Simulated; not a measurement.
**Single-point calculation, with input and output: SnSe2**

- system: SnSe2 (slab, 3 atoms in the cell)
- method: DFT, PBE, dispersion d3bj, plane waves, PAW

The run did not end well. Figures and captions count atoms from 1; the log counts them from 0 in places.

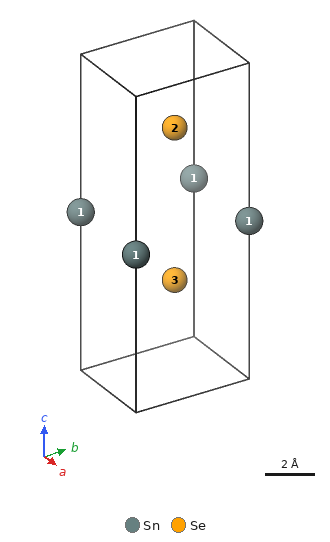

*The structure (ball-and-stick view of the cell of the calculation, with the vacuum cut short, seen slightly off an axis; atoms are numbered from 1 in the order of the input).*

## Input file
```yaml
crystal:
  lattice:
    - [7.0922113, 0.0, 0.0]
    - [-3.54610565, 6.14203515, 0.0]
    - [0.0, 0.0, 60.4712352]
  atoms:
    - { symbol: Sn, position: [0.0, 0.0, 0.5] }
    - { symbol: Se, position: [0.3333333333, 0.6666666667, 0.5538707732] }
    - { symbol: Se, position: [0.3333333333, 0.6666666667, 0.4461292268] }
  periodic: [true, true, false]
basis:
  ecutwfc: 420
kpoints:
  mp_grid: { grid: [12, 12, 1] }
hamiltonian:
  xc: pbe
  dispersion: d3bj
scf:
  occupations: { method: gaussian, width: 0.1 }
  max_iter: 100
output:
  forces: true
  eigenvalues: true
  stress: true
efield:
  axis: 3
  amplitude: 0.35
```

Run on 1 thread of AMD EPYC (Zen 3), 32 GiB of memory available, shared host.

Launched with:
```bash
dft run input.yaml --threads 1 --pin off --max-ram 2560MiB --backend cpu --events-out ev --progress --plain --runs-dir out
```

## Log
```
Engine: dft, x86_64-unknown-linux-gnu
Pseudopotentials: kind: paw
Pseudopotential: Sn, paw, valence charge 14, recommended cutoff 420 eV (normal), Sn.paw
Pseudopotential: Se, paw, valence charge 16, recommended cutoff 420 eV (normal), Se.paw
Functional definition: PBE
  parameter kappa = 0.804
  parameter beta = 0.06672455060314922
  exchange = pbe_x(kappa = kappa, mu = beta*pi^2/3)
  correlation = pbe_c(beta = beta)
Crystal: 3 atoms, lattice volume = 2634.164 Å³
Basis set: ecut = 420 eV, 51485 PW (Γ), exchange–correlation on 96×96×810 points (8 copies of the dense FFT grid, shifted against one another)
Bands: 28, of which v1, the nominal top of the filled ones, is band 23 counted from 1 (22 counted from 0)
Symmetry: 6 space group operations
k-points: 19 of 144 (time reversal used)
Non-local potential: Sn, projectors of the file, l = 0: 2, l = 1: 2, l = 2: 2, l = 3: 2
Non-local potential: Se, projectors of the file, l = 0: 2, l = 1: 2, l = 2: 3, l = 3: 1
PAW form: soft (Blöchl's): semilocal exchange-correlation on the pseudo side does not see the compensation charge
PAW one-centre angular grid: Sn, 590 points (default); XC on 64 Gauss nodes
PAW one-centre angular grid: Se, 590 points (default); XC on 64 Gauss nodes
Initial density: superposition of atomic densities (neutral atoms: chi_scale 0, normalization atom), corrected by the library's trained network
Initial wavefunctions: pseudopotential atomic-orbital guess
Functional: x = pbe(κ = 0.804, μ = 0.2195149727645171), c = pbe(β = 0.06672455060314922)
SCF iter   1: F=—  HF=-16959.862248 eV  |F-HF|=—  |Δ(HF+E_count)|=         —  Δρ=1.09e-2  dr2=3.12e1  ethr=1.77e-3  p=-0.000 e·Å  V_vac-E_F(+/−)=10.77/1.56 eV  ⟨swp⟩=9.4  Hψ=2372  notcnv=0
efield: sawtooth ramp at fractional position 0.7665 (placed from the atoms, in the widest stretch of the axis that holds none; the zero of the levels goes with the place), width 0.4669; the density the first Hamiltonian is built on has a dipole p = -0.000 e·Å; `efield.dipole_correction` is off, so that where the cell repeats along the axis the dipole's images put a field D = -1.20e-8 V/Å through it; the planar-averaged density in the ramp window peaks in size at 2.0e-6 e/Å³
preconditioner: auto → LDOS  [insulator: Δε(μ)=1.508 eV  Ē_g=3.654 eV  σ=0.100 eV  W_gap=0.54  n_scr=140 (ndim 8)  ℏωp=2.5 eV  f_vac=0.866  D(μ)=30.47/eV (n_scr^D=140)  ε∞_Penn≈1.5  β→1.0]
SCF iter   2: F=—  HF=-17100.388804 eV  |F-HF|=—  |Δ(HF+E_count)|=    1.41e2  Δρ=4.80e-2  dr2=5.87e2  ethr=1.77e-3  p=5.606 e·Å  V_vac-E_F(+/−)=6.86/20.93 eV  ⟨swp⟩=19.8  Hψ=6468  notcnv=0  defer=50  recentre
preconditioner: auto → Resta (q_TF=auto, 1.390 Å⁻¹)  ε∞=1.1  [insulator: Δε(μ)=3.553 eV  Ē_g=6.698 eV  σ=0.100 eV  W_gap=1.00  n_scr=140 (ndim 8)  ℏωp=2.5 eV  f_vac=0.893  D(μ)=0.00/eV (n_scr^D=0)  ε∞_Penn≈1.1  vacuum switching on, ρ_ref=3.3e-3 e/Å³  β→0.5]
SCF iter   3: F=—  HF=-16957.042210 eV  |F-HF|=—  |Δ(HF+E_count)|=    1.43e2  Δρ=2.26e-2  dr2=1.56e2  ethr=1.77e-3  p=0.801 e·Å  V_vac-E_F(+/−)=9.94/4.05 eV  ⟨swp⟩=6.8  Hψ=3016  notcnv=0  defer=19
SCF iter   4: F=—  HF=-16967.256904 eV  |F-HF|=—  |Δ(HF+E_count)|=    1.02e1  Δρ=2.50e-2  dr2=1.91e2  ethr=1.77e-3  p=1.373 e·Å  V_vac-E_F(+/−)=9.27/5.76 eV  ⟨swp⟩=9.1  Hψ=1395  notcnv=0  defer=8
SCF iter   5: F=—  HF=-16954.323249 eV  |F-HF|=—  |Δ(HF+E_count)|=    1.29e1  Δρ=8.95e-3  dr2=2.45e1  ethr=1.77e-3  p=0.596 e·Å  V_vac-E_F(+/−)=10.31/3.57 eV  ⟨swp⟩=8.7  Hψ=1486  notcnv=0  defer=17
SCF iter   6: F=—  HF=-16955.117664 eV  |F-HF|=—  |Δ(HF+E_count)|=   7.94e-1  Δρ=9.97e-3  dr2=2.66e1  ethr=1.77e-3  p=0.630 e·Å  V_vac-E_F(+/−)=10.16/3.56 eV  ⟨swp⟩=5.7  Hψ=956  notcnv=0  defer=10
SCF iter   7: F=—  HF=-16958.311602 eV  |F-HF|=—  |Δ(HF+E_count)|=    3.19e0  Δρ=1.51e-2  dr2=7.70e1  ethr=1.77e-3  p=-0.038 e·Å  V_vac-E_F(+/−)=10.65/1.28 eV  ⟨swp⟩=7.1  Hψ=1256  notcnv=0  defer=2  recentre
SCF iter   8: F=—  HF=-16955.323901 eV  |F-HF|=—  |Δ(HF+E_count)|=    2.99e0  Δρ=8.42e-3  dr2=2.18e1  ethr=1.77e-3  p=0.412 e·Å  V_vac-E_F(+/−)=10.55/3.05 eV  ⟨swp⟩=3.1  Hψ=894  notcnv=0
SCF iter   9: F=—  HF=-16954.261391 eV  |F-HF|=—  |Δ(HF+E_count)|=    1.06e0  Δρ=4.74e-3  dr2=5.13e0  ethr=1.77e-3  p=0.591 e·Å  V_vac-E_F(+/−)=10.43/3.68 eV  ⟨swp⟩=5.2  Hψ=872  notcnv=0  defer=2
SCF iter  10: F=—  HF=-16954.180021 eV  |F-HF|=—  |Δ(HF+E_count)|=   8.14e-2  Δρ=7.47e-3  dr2=1.87e1  ethr=1.77e-3  p=0.661 e·Å  V_vac-E_F(+/−)=10.26/3.79 eV  ⟨swp⟩=3.9  Hψ=781  notcnv=0  defer=4  recentre
SCF iter  11: F=—  HF=-16954.172699 eV  |F-HF|=—  |Δ(HF+E_count)|=   7.32e-3  Δρ=3.94e-3  dr2=3.51e0  ethr=1.77e-3  p=0.599 e·Å  V_vac-E_F(+/−)=10.42/3.69 eV  ⟨swp⟩=2.9  Hψ=681  notcnv=0  defer=4
SCF iter  12: F=—  HF=-16954.086730 eV  |F-HF|=—  |Δ(HF+E_count)|=   8.60e-2  Δρ=4.60e-3  dr2=6.28e0  ethr=1.77e-3  p=0.626 e·Å  V_vac-E_F(+/−)=10.36/3.75 eV  ⟨swp⟩=1.8  Hψ=605  notcnv=0  defer=1
SCF iter  13: F=—  HF=-16954.432422 eV  |F-HF|=—  |Δ(HF+E_count)|=   3.46e-1  Δρ=8.07e-3  dr2=2.24e1  ethr=1.77e-3  p=0.520 e·Å  V_vac-E_F(+/−)=10.46/3.41 eV  ⟨swp⟩=3.1  Hψ=727  notcnv=0  defer=1  recentre
SCF iter  14: F=—  HF=-16954.365817 eV  |F-HF|=—  |Δ(HF+E_count)|=   6.66e-2  Δρ=7.61e-3  dr2=1.98e1  ethr=1.77e-3  p=0.536 e·Å  V_vac-E_F(+/−)=10.46/3.47 eV  ⟨swp⟩=1.4  Hψ=599  notcnv=0
SCF iter  15: F=—  HF=-16954.181596 eV  |F-HF|=—  |Δ(HF+E_count)|=   1.84e-1  Δρ=7.00e-3  dr2=1.76e1  ethr=1.77e-3  p=0.563 e·Å  V_vac-E_F(+/−)=10.46/3.59 eV  ⟨swp⟩=1.8  Hψ=601  notcnv=0  defer=3
```

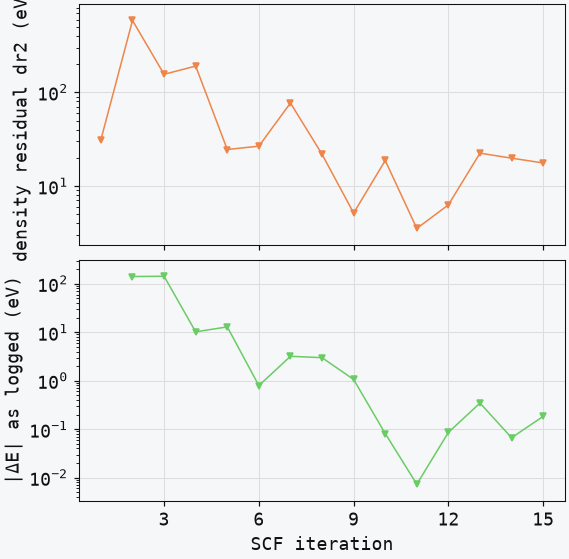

*Convergence of the self-consistent field: density residual dr2 and size of the energy change against the SCF iteration.*

The run ended after 15 iterations.

## Outcome

- outcome: stopped at the time limit
- wall time: 2.5 min
- peak memory: 2.1 GiB

## Diagnosis

A setting was made wrong on purpose: a lattice typed in bohr (`crystal.lattice`). Numbers in bohr are read as ångström, so the cell is 1.89 times too large and the atoms hardly bond. The run was cut off by its time limit, so the output is incomplete.
